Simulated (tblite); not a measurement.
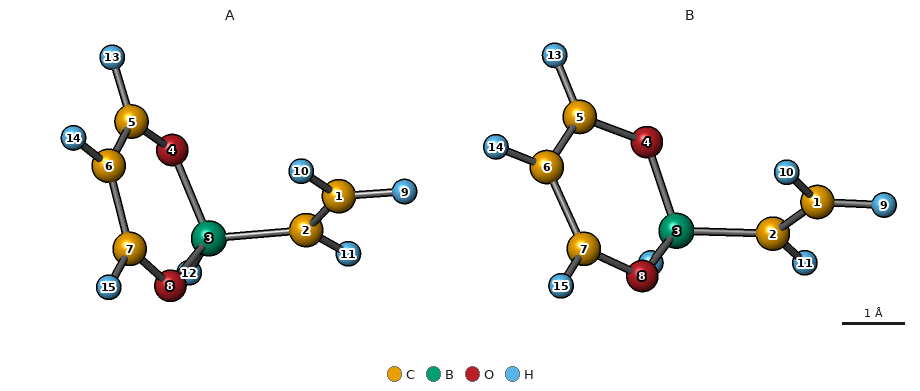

Two geometries of C₅H₇BO₂, drawn at one scale. One is the start of a relaxation, the other its converged end. The picture is a ball-and-stick view, seen from a free direction.

These are results of GFN2-xTB geometry optimisation, gas phase (tblite), not measurements. 

Question: Which of the two is the end point?

Answer: Structure A is the relaxed one. The energy falls by 0.770 eV in 70 geometry steps. The atom that moves furthest after the best rigid fit is H14 (0.71 Å). Largest moves by element: H 0.71 Å, C 0.38 Å, O 0.38 Å, B 0.28 Å. Some distances before and after: O4–C5 1.406 → 1.259 Å, C6–C7 1.473 → 1.391 Å, C5–C6 1.330 → 1.391 Å, B3–O8 1.505 → 1.552 Å. Among the angles between lasting bonds that change: C2–B3–H12 109.6° → 116.6°, O8–C7–H15 119.5° → 115.4°, O4–C5–C6 121.1° → 125.2°. Groups turn about B3–O4 by about 30°, B3–O8 by about 30°. Cost: 1.1 s on 1 thread of Intel(R) Xeon(R) Processor @ 2.50GHz, with other jobs on the host.
